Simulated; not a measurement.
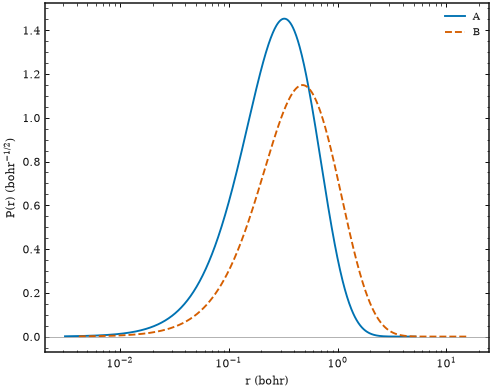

Two nuclei with the same 12 electrons, [Ne] 3s2, were computed: Mg; S⁴⁺. All numbers are computed, not measured: scalar-relativistic Kohn-Sham, LDA (Slater exchange, VWN5 correlation), spin-polarised, spherical densities, finite nucleus (the in-house radial solver).

The plot shows P(r) = r R(r) of the 2p down orbital in both runs (large components where relativistic).

### Assign A and B.

A is S⁴⁺ (⟨r⟩ = 0.440 bohr, eigenvalue −216.2 eV); B is Mg (⟨r⟩ = 0.691 bohr, eigenvalue −46.7 eV). The larger nuclear charge pulls the orbital in.

Timing: of two timed runs behind this, the shorter took 1.6 s of wall time and the longer 3.6 s, on one thread (processor not recorded).
